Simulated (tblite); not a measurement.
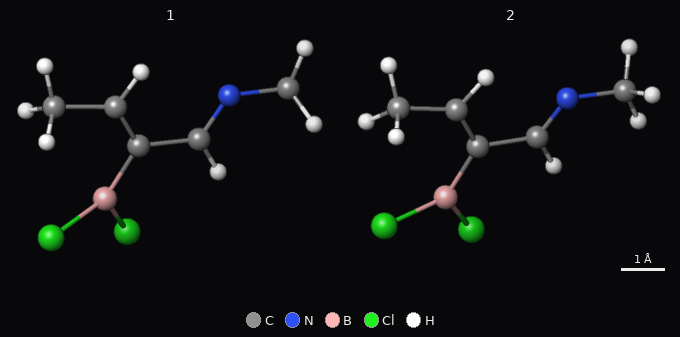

Two geometries of C$_{5}$H$_{8}$BCl$_{2}$N, drawn at one scale. One is the start of a relaxation, the other its converged end. A ball-and-stick model, seen at a tilt.

All numbers below come from GFN2-xTB geometry optimisation, gas phase in tblite. 

Which of the two is the end point?

Answer. Structure 2 is the relaxed one. An H atom moves most after the best rigid fit: 0.91 Å. By element the largest moves are H 0.91 Å, Cl 0.58 Å, C 0.16 Å, B 0.15 Å, N 0.11 Å. Some distances before and after: B–Cl 1.855 → 1.724 Å, C–N 1.301 → 1.261 Å, C–N 1.461 → 1.425 Å, B–C 1.592 → 1.556 Å. Among the angles between lasting bonds that change: C–C–H 120.0° → 115.5°, H–C–H 111.1° → 107.3°, C–C–C 124.7° → 128.4°. Groups turn about C–N by about 60°. Over 154 geometry steps the energy falls by 57.3 kJ/mol. The run took 2.4 s on 1 thread of Arm Neoverse N1, on a shared host.
